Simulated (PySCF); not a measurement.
**NMR shielding calculation of C4H11ClSi2**

The run: NMR shielding calculation of C4H11ClSi2. Method and program: GIAO HSE06/ANO-RCC-VDZP NMR shielding, non-relativistic, gas phase (PySCF 2.14.0).

Some settings of this run were made unusual or wrong on purpose. The geometry comes from this level: GFN2-xTB.

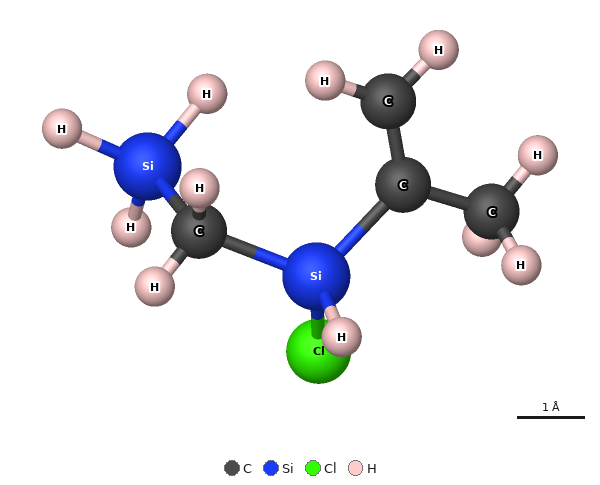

*The input geometry (ball-and-stick view, seen at a tilt).*

Bond lengths as drawn: Cl–Si 2.03 Å, C–C 1.33 to 1.50 Å, C–H 1.08 to 1.09 Å, C–Si 1.89 to 1.91 Å and H–Si 1.46 to 1.47 Å.

## The input
```
{"job": {"kind": "nmr", "xc": "HSE06", "basis": "ANO-RCC-VDZP", "pop": false, "scf": {"conv": 0.001, "max_cycle": 97}}, "charge": 0, "multiplicity": 1}
C     -1.150545     1.526198    -0.513785
C     -1.336088     0.230303    -0.298590
C     -2.566928    -0.267335     0.398856
Si    -0.099023    -1.084023    -0.868286
Cl     0.087757    -2.464005     0.611395
C      1.609293    -0.358285    -1.261167
Si     2.593139     0.357873     0.206453
H     -0.274714     1.907465    -1.010796
H     -1.871105     2.266032    -0.197843
H     -3.103813    -0.966438    -0.241062
H     -2.290071    -0.802972     1.305711
H     -3.232645     0.551982     0.662306
H     -0.644963    -1.799574    -2.031440
H      2.215310    -1.136889    -1.725213
H      1.487514     0.414097    -2.019289
H      3.801788     0.997148    -0.324981
H      2.977694    -0.720087     1.116311
H      1.788640     1.354829     0.915006
```

The first line tells a small driver script what to run in PySCF; the rest is the geometry in Å.

Launched with:
```bash
OMP_NUM_THREADS=1 python <driver script> task.json out
```

## Log
```
final grid: 139528 points
cycle   1  E = -1197.1146655168  dE =  4.430e-01  |g| = 4.960e-01  |ddm| = 5.454e+00
cycle   2  E = -1197.0888953368  dE =  2.577e-02  |g| = 5.754e-01  |ddm| = 1.171e+00
cycle   3  E = -1197.1808885215  dE = -9.199e-02  |g| = 4.750e-02  |ddm| = 7.312e-01
cycle   4  E = -1197.1814591830  dE = -5.707e-04  |g| = 2.265e-02  |ddm| = 8.773e-02
converged SCF energy = -1197.1814591830

GIAO shielding tensors (ppm)
atom      isotropic    diamagn.    paramagn.     s11        s22        s33       span
  0 C       60.430     250.806    -190.375    -47.281     71.462    157.109    204.390
  1 C       39.824     249.617    -209.793    -67.743     16.083    171.132    238.875
  2 C      164.618     240.941     -76.323    151.271    155.574    187.008     35.737
  3 Si     402.448     891.154    -488.706    353.156    411.921    442.268     89.112
  4 Cl     999.656    1162.342    -162.686    973.855    987.234   1037.878     64.024
  5 C      194.407     239.284     -44.877    186.285    194.565    202.371     16.086
  6 Si     483.516     888.980    -405.464    459.174    468.510    522.863     63.689
  7 H       26.174      35.929      -9.755     22.884     25.065     30.573      7.688
  8 H       25.462      32.400      -6.937     22.709     25.120     28.558      5.849
  9 H       29.773      28.507       1.265     25.796     28.410     35.112      9.316
 10 H       29.279      30.919      -1.640     24.183     30.702     32.952      8.769
 11 H       29.702      29.215       0.486     25.972     28.399     34.733      8.761
 12 H       26.105      30.276      -4.170     22.759     24.237     31.320      8.560
 13 H       31.409      29.049       2.360     26.579     28.748     38.899     12.320
 14 H       31.658      31.231       0.427     27.096     28.584     39.294     12.198
 15 H       27.744      28.833      -1.089     24.473     25.154     33.606      9.133
 16 H       27.687      30.763      -3.076     23.723     27.154     32.184      8.461
 17 H       27.747      33.156      -5.410     23.724     27.599     31.917      8.192
```

## Outcome

```tsv
quantity	value
outcome	converged
total energy	−1197.181459 hartree
HOMO	−7.24 eV
LUMO	−0.70 eV
dipole moment	1.82 D
isotropic shielding, C	39.8 to 194.4 ppm
isotropic shielding, Si	402.4 to 483.5 ppm
isotropic shielding, Cl	999.7 ppm
isotropic shielding, H	25.5 to 31.7 ppm
hardware	1 CPU thread, shared host
wall time	2.3 min
peak memory	0.95 GiB
```

Some settings of this run were drawn to be unusual or wrong. It converged; results that depend on the unusual settings are not reference values.

Hardware used: one thread of Arm Neoverse N1. The machine was shared with other jobs.
